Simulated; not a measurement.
# States layer by layer in Cu(110)-(1x2) missing row

The density of states of Cu(110)-(1x2) missing row, projected onto the atoms of each layer (PBE-D3(BJ), 8 × 24 k-points in the plane). Symbols along the top name the layers, the dashed line is the Fermi level. The brightest or darkest 1 % of values share one colour.

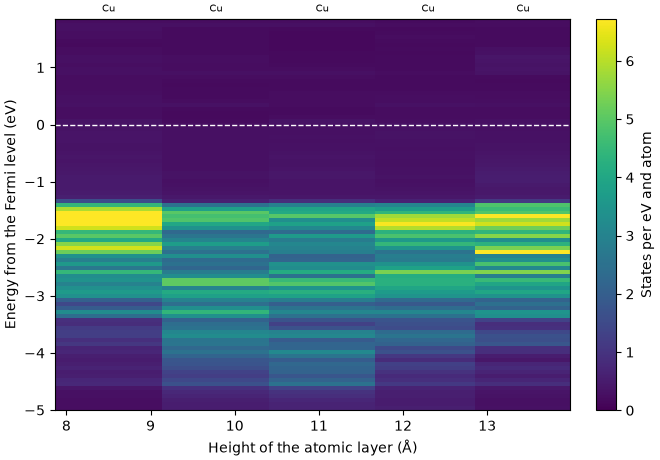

Within 1 eV of the Fermi level the lowest layer holds 0.32 states per eV and atom, the topmost 0.32 and the middle one 0.28. Rows are missing on the upper face alone. Only some of the empty bands were computed, so the map stops below the last of them and may lack states near its top.

Measured cost: 56 s on 4 threads of Intel Xeon 6975P-C (Granite Rapids), shared host (SCF and DOS, PBE-D3(BJ), Cu, 9 atoms, k-mesh 8×24×1, cutoff 420 eV).
